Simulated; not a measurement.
## Run report: Cd₃I₂, single-point calculation

- system: Cd₃I₂ (5 atoms in the cell)
- method: DFT, PBE, plane waves, PAW, no spin polarisation

The structure was built on a prototype by a generator; it need not be a known phase.

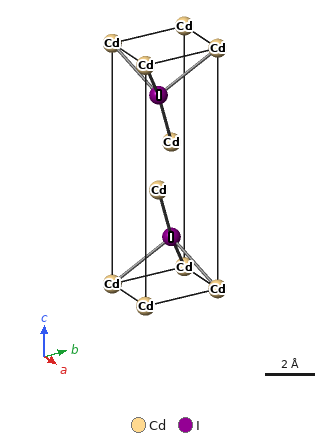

Fig. 1: The structure as given in the input (ball-and-stick view of the cell of the calculation, seen slightly off an axis).

**The input**
```yaml
crystal:
  lattice:
    - [4.4297989909, 0.0, 0.0]
    - [-2.2148994954, 3.8363184598, 0.0]
    - [0.0, 0.0, 10.1286850875]
  atoms:
    - { symbol: Cd, position: [0.0, 0.0, 0.0] }
    - { symbol: Cd, position: [0.3333333333, 0.6666666667, 0.5720449134] }
    - { symbol: Cd, position: [0.6666666667, 0.3333333333, 0.4279550866] }
    - { symbol: I, position: [0.3333333333, 0.6666666667, 0.1781533942] }
    - { symbol: I, position: [0.6666666667, 0.3333333333, 0.8218466058] }
basis:
  ecutwfc: 420
  xc_grid: 1
kpoints:
  mp_grid: { grid: [12, 12, 4] }
hamiltonian:
  xc: pbe
scf:
  occupations: { method: gaussian, width: 0.1 }
output:
  forces: true
  eigenvalues: true
  stress: true
```

Run on 1 thread of Intel Xeon (Granite Rapids), 192 GiB of memory available, shared host.

Launched with:
```bash
dft run input.yaml --threads 1 --pin off --max-ram 2560MiB --backend cpu --events-out ev --progress --plain --runs-dir out
```

**Output**
```
Engine: dft, x86_64-unknown-linux-gnu
Pseudopotentials: kind: paw
Pseudopotential: Cd, paw, valence charge 20, recommended cutoff 420 eV (normal), Cd.paw
Pseudopotential: I, paw, valence charge 17, recommended cutoff 420 eV (normal), I.paw
Functional definition: PBE
  parameter kappa = 0.804
  parameter beta = 0.06672455060314922
  exchange = pbe_x(kappa = kappa, mu = beta*pi^2/3)
  correlation = pbe_c(beta = beta)
Crystal: 5 atoms, lattice volume = 172.128 Å³
Basis set: ecut = 420 eV, 3363 PW (Γ)
Bands: 57, of which v1, the nominal top of the filled ones, is band 47 counted from 1 (46 counted from 0)
Symmetry: 12 space group operations
Space group: P-3m1 (ITA 164), of the structure as read, at distance tolerance 5.6e-5 Å
k-points: 69 of 576
Non-local potential: Cd, projectors of the file, l = 0: 3, l = 1: 2, l = 2: 2, l = 3: 1
Non-local potential: I, projectors of the file, l = 0: 2, l = 1: 2, l = 2: 2, l = 3: 2
PAW form: soft (Blöchl's): semilocal exchange-correlation on the pseudo side does not see the compensation charge
PAW one-centre angular grid: Cd, 590 points (default); XC on 64 Gauss nodes
PAW one-centre angular grid: I, 590 points (default); XC on 64 Gauss nodes
Initial density: superposition of atomic densities (neutral atoms: chi_scale 0, normalization atom), corrected by the library's trained network
Initial wavefunctions: pseudopotential atomic-orbital guess
Functional: x = pbe(κ = 0.804, μ = 0.2195149727645171), c = pbe(β = 0.06672455060314922)
SCF iter   1: F=—  HF=-39790.003453 eV  |F-HF|=—  |Δ(HF+E_count)|=         —  Δρ=1.40e-3  dr2=1.82e-2  ethr=1.77e-3  ⟨swp⟩=8.8  Hψ=16245  notcnv=0  defer=69
preconditioner: auto → LDOS  [metal: Δε(μ)=0.035 eV  Ē_g=11.178 eV  σ=0.100 eV  W_gap=0.19  n_scr=36 (ndim 8)  ℏωp=20.0 eV  f_vac=0.098  D(μ)=1.87/eV (n_scr^D=4)  β→1.0]
SCF iter   2: F=—  HF=-39790.002422 eV  |F-HF|=—  |Δ(HF+E_count)|=   1.03e-3  Δρ=9.50e-4  dr2=1.21e-3  ethr=1.93e-5  ⟨swp⟩=2.0  Hψ=6192  notcnv=0  defer=83
SCF iter   3: F=—  HF=-39790.002360 eV  |F-HF|=—  |Δ(HF+E_count)|=   6.20e-5  Δρ=6.95e-4  dr2=7.86e-4  ethr=1.29e-6  ⟨swp⟩=2.0  Hψ=7014  notcnv=0  defer=83
SCF iter   4: F=—  HF=-39790.002121 eV  |F-HF|=—  |Δ(HF+E_count)|=   2.39e-4  Δρ=2.41e-4  dr2=1.10e-4  ethr=8.36e-7  ⟨swp⟩=2.5  Hψ=6268  notcnv=0  defer=83
SCF iter   5: F=—  HF=-39790.002090 eV  |F-HF|=—  |Δ(HF+E_count)|=   3.12e-5  Δρ=7.30e-5  dr2=7.67e-6  ethr=1.17e-7  ⟨swp⟩=2.1  Hψ=5567  notcnv=0  defer=83
SCF iter   6: F=—  HF=-39790.002075 eV  |F-HF|=—  |Δ(HF+E_count)|=   1.48e-5  Δρ=1.09e-5  dr2=1.50e-7  ethr=8.16e-9  ⟨swp⟩=2.0  Hψ=6931  notcnv=0  defer=83
SCF iter   7: F=-39790.002075 eV  HF=-39790.002075 eV  |F-HF|=1.60e-8  |Δ(HF+E_count)|=   6.46e-9  Δρ=3.78e-6  dr2=2.45e-8  ethr=1.06e-10  ⟨swp⟩=11.9  Hψ=17679  notcnv=0
SCF 1 converged in 7 iterations: F = -39790.002075 eV  dr2 = 2.45e-8
  greatest PAW one-centre occupation: 1.000 electrons in one spin orbital (limit 2), on the Cd atom at site 2 (counted from 0), in its partial waves of l = 0
```

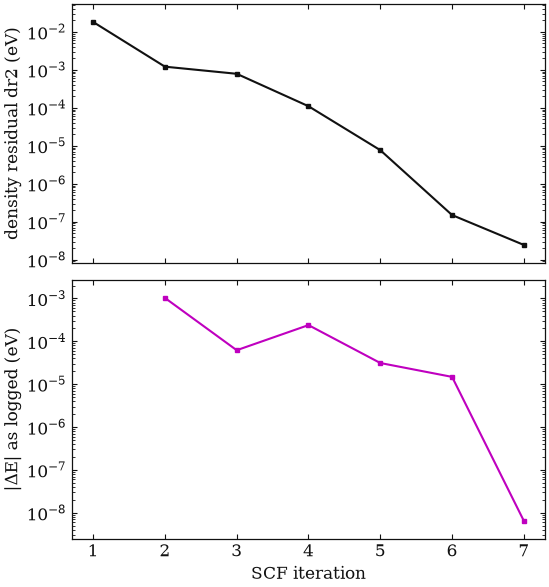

Fig. 2: Convergence of the self-consistent field: density residual dr2 and size of the energy change against the SCF iteration. The residual falls at every step.

```
SCF converged after 7 iterations
Free energy (F): -39790.002075 eV
Harris-Foulkes:  -39790.002075 eV  (|F-HF|=1.60e-8)
Internal energy: -39789.991685 eV  (E = F + TS)
E sigma→0 (E₀):  -39789.996880 eV
Entropy (-TS):   -0.010390 eV (-2.078 meV/atom)
Fermi energy:    8.410969 eV
--- Per-component energies (eV) ---
  E_band       = -2268.944180
  E_kinetic    = 1891.313298
  E_local      = -15219.561415  (includes V_loc(G=0)·N_el)
  E_nonlocal   = -84.453775
  E_hartree    = 7257.749607
  E_xc         = -784.195648
  E_vxc        = -918.971769  (∫ρ·V_xc dr)
  E_paw        = -21881.155874  (= ΣΔE_a)
  E_vpaw       = -2452.759251  (= ΣTr[D̂ρ^β])
  E_aug_tail   = 0.000044  (compensation charges beyond the density's cutoff)
  E_ewald      = -10969.687922
  E_smearing   = -0.010390  (= −TS)
  E_closure    = 0.000000  (closes the sum)
  Σ components = -39790.002075   (vs F -39790.002075, Δ=0.00e0)
--- Forces (eV/Å), atoms counted from 1 ---
  atom   1  Cd     0.00000000     0.00000000     0.00000000
  atom   2  Cd    -0.00000000    -0.00000000    -0.00147399
  atom   3  Cd     0.00000000     0.00000000     0.00147399
  atom   4  I      0.00000000     0.00000000    -0.00084690
  atom   5  I     -0.00000000    -0.00000000     0.00084690
  max |Σ_I F_I| component: 1.97e-17 eV/Å
--- Stress (GPa, compression-positive) ---
        0.000609       0.000000       0.000000
        0.000000       0.000609      -0.000000
        0.000000      -0.000000       0.007612
  P = ⅓ Tr σ = 0.0029 GPa (0.029 kbar)
--- Band table (eV; the first three rows and the last of 69) ---
  k-point 0: bands = ["-94.8109", "-94.2857", "-94.2821", "-55.8786", "-55.8786", "-55.8774", "-55.3490", "-55.3478", "-55.3478", "-55.3374", "-55.3276", "-55.3276", "-37.5574", "-37.5573", "-37.5549", "-37.5549", "-37.5548", "-37.5548", "-37.5499", "-37.5499", "-37.5499", "-37.5499", "-5.4844", "-5.1765", "-0.8372", "-0.8372", "-0.7550", "-0.7020", "-0.7020", "-0.6409", "-0.6409", "-0.4329", "-0.4329", "-0.3808", "0.0034", "0.1265", "0.1265", "0.2731", "0.2731", "2.1664", "4.0614", "4.6168", "5.7608", "5.7608", "5.9313", "5.9313", "8.7940", "8.9736", "11.1568", "12.2960", "12.2960", "12.5454", "12.6169", "12.6169", "14.6900", "14.8129", "14.8129"]
  k-point 1: bands = ["-94.8109", "-94.2857", "-94.2821", "-55.8786", "-55.8786", "-55.8774", "-55.3490", "-55.3478", "-55.3478", "-55.3374", "-55.3276", "-55.3276", "-37.5574", "-37.5573", "-37.5549", "-37.5549", "-37.5548", "-37.5548", "-37.5499", "-37.5499", "-37.5499", "-37.5499", "-5.4813", "-5.1804", "-0.8373", "-0.8373", "-0.7545", "-0.7018", "-0.7018", "-0.6412", "-0.6412", "-0.4326", "-0.4326", "-0.3811", "0.0035", "0.1263", "0.1263", "0.2731", "0.2731", "2.3050", "3.4453", "5.3330", "5.7549", "5.7549", "5.9380", "5.9380", "7.9324", "9.7178", "10.9010", "12.0870", "12.0870", "12.8912", "12.9617", "12.9617", "14.1916", "14.3676", "14.3676"]
  k-point 2: bands = ["-94.8109", "-94.2857", "-94.2821", "-55.8786", "-55.8786", "-55.8774", "-55.3490", "-55.3478", "-55.3478", "-55.3374", "-55.3276", "-55.3276", "-37.5574", "-37.5573", "-37.5549", "-37.5549", "-37.5548", "-37.5548", "-37.5499", "-37.5499", "-37.5499", "-37.5499", "-5.4782", "-5.1843", "-0.8375", "-0.8375", "-0.7540", "-0.7016", "-0.7016", "-0.6414", "-0.6414", "-0.4323", "-0.4323", "-0.3813", "0.0037", "0.1262", "0.1262", "0.2732", "0.2732", "2.5863", "2.9333", "5.7494", "5.7494", "5.9443", "5.9443", "5.9484", "7.3015", "10.3255", "10.4341", "11.9763", "11.9763", "13.2707", "13.2707", "13.5435", "13.5970", "14.1025", "14.1025"]
  k-point 68: bands = ["-94.8109", "-94.2839", "-94.2839", "-55.8787", "-55.8787", "-55.8774", "-55.3509", "-55.3509", "-55.3503", "-55.3300", "-55.3300", "-55.3253", "-37.5572", "-37.5572", "-37.5550", "-37.5549", "-37.5549", "-37.5548", "-37.5497", "-37.5497", "-37.5497", "-37.5497", "-5.0388", "-5.0388", "-0.7368", "-0.7368", "-0.6955", "-0.6955", "-0.6851", "-0.5959", "-0.3540", "-0.3540", "-0.2842", "-0.2258", "-0.2258", "-0.0505", "0.0509", "0.0509", "0.2480", "3.0544", "3.8366", "3.8366", "4.2885", "5.1910", "5.1910", "6.4196", "6.4196", "8.5476", "8.6951", "11.1945", "11.1945", "12.5023", "12.5023", "12.7776", "13.3758", "15.2538", "15.2538"]
```

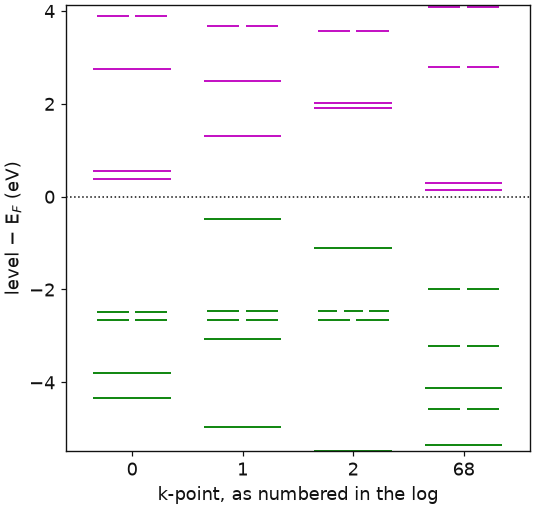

Fig. 3: Kohn–Sham levels near the Fermi level (dotted) at the few k-points that the log prints; levels within 0.02 eV of each other stand side by side. The system is metallic on the full mesh.

**Key numbers**

| quantity | value |
| --- | --- |
| outcome | converged |
| space group (tolerance 0.01 Å) | P-3m1 (164) |
| electrons treated | 94 |
| free energy | −39790.0021 eV |
| Fermi energy | 8.411 eV |
| gap on the k-point mesh | none (metallic) |
| pressure | 0.00 GPa |
| largest force (length of the vector) | 0.001 eV/Å |
| wall time | 15 s |
| peak memory | 0.72 GiB |

**Remarks**

Settings chosen away from the usual ones: basis.xc_grid set to 1.
